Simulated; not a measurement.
```sh
dft run in.yaml --threads 2 --pin off --events-out ev --progress --plain --max-ram 4352MiB
```

```yaml
crystal:
  periodic: [false, false, false]
  atoms:
    - {symbol: N, position_ang: [-0.684708, 0.835715, -0.847364]}
    - {symbol: Al, position_ang: [1.068415, -2.125154, 1.025569]}
    - {symbol: S, position_ang: [1.285872, -0.264298, 1.973887]}
    - {symbol: H, position_ang: [-1.462782, 0.195475, -0.722903]}
    - {symbol: H, position_ang: [-0.115295, 0.421330, -1.578795]}
    - {symbol: H, position_ang: [-0.125468, 0.722264, 0.003307]}
basis:
  gaussian: {orbitals: "def2-TZVPPD.json"}
total_charge: -1
correlation: {method: ccsd_t}
```

Work out the structure from the coordinates.

The species is AlH3NS(-). Judged by distances it falls into 2 fragments: NH3, AlS. Coordination: 1 N trigonal pyramidal.

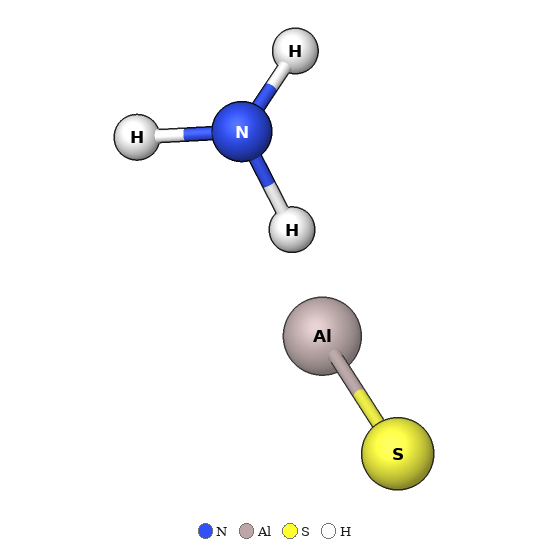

Time and hardware: the CCSD(T)/def2-TZVPPD run behind this (6 atoms in its input) took 25 s on 2 threads of Arm Neoverse V2. The host was shared, and the program was a development build.
